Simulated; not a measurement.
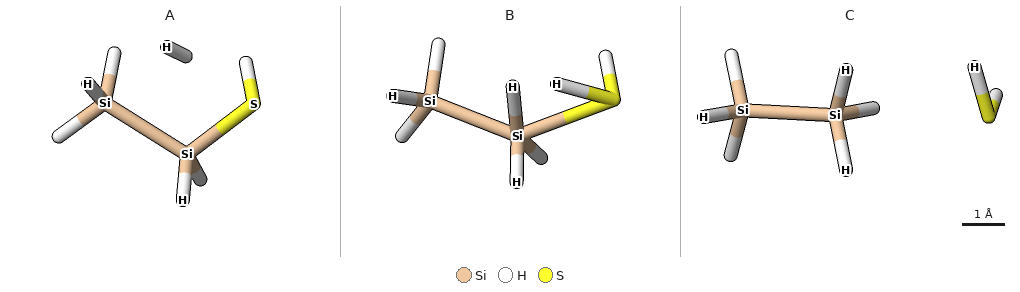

Three geometries of Si₂H₈S: a saddle point and the two minima that it joins, in shuffled order. Style: stick. Shown at a tilt. Sticks join atoms that are closer than about 1.2 times the sum of their covalent radii (a little more with hydrogen).

Stationary points at PBE0-D4/def2-TZVP, single-point energies with CCSD(T)/CBS, r2SCAN-D4, wB97M-V (def2-TZVPP where no basis is named). The energies are electronic, without zero-point or thermal terms, and both ends are the minima reached downhill from the saddle, with any fragments still in contact. CCSD(T)/CBS stands for a frozen-core estimate: MP2 correlation extrapolated from def2-TZVPP and def2-QZVPP, CCSD(T) minus MP2 from the smaller set.

Identify the saddle point and describe the reaction.

Frame B is the saddle point. Counted by bonded pieces, C holds H₂S + Si₂H₆ and A holds H₂ + Si₂H₆S. From C over the saddle to A, bonds form: S–Si (3.86 → 2.52 → 2.15 Å), H–H (3.16 → 1.07 → 0.75 Å). Bonds break: H–Si (1.49 → 1.70 → 4.58 Å), H–S (1.34 → 1.59 → 3.18 Å). The saddle has one imaginary mode, 1291i cm⁻¹. With CCSD(T)/CBS the barrier is 52.1 kcal/mol from C and 59.9 kcal/mol from A, and A lies 7.8 kcal/mol below C.

```
      level  barrier from C (kcal/mol)  barrier from A (kcal/mol)  A less C (kcal/mol)
CCSD(T)/CBS                       52.1                       59.9                 −7.8
  r2SCAN-D4                       44.2                       52.7                 −8.5
    wB97M-V                       51.5                       58.7                 −7.1
```

Against CCSD(T)/CBS, wB97M-V comes closest on the barrier from C (−0.6 kcal/mol) and r2SCAN-D4 misses most (−7.9 kcal/mol).

Limits of the set-up: the start holds two separate molecules, 3.2 Å apart at their closest, whose relative position is a soft coordinate.

Wall times with 11 atoms in the input, where recorded: r2SCAN-D4/def2-TZVPP (3 runs), 3.3 to 3.7 s each; wB97M-V/def2-TZVPP (3 runs), 7 to 7.5 s each; PBE0-D4/def2-TZVP vibrational analysis (3 runs), 87 to 96 s each. They ran on 4 threads of Arm Neoverse V1. Launch command: `dft run in.yaml --threads 4 --pin off --events-out ev --progress --plain --max-ram 9574MiB`. Each time covers all that its run computed. The hosts were shared, so the times are rough. The program was a development build.
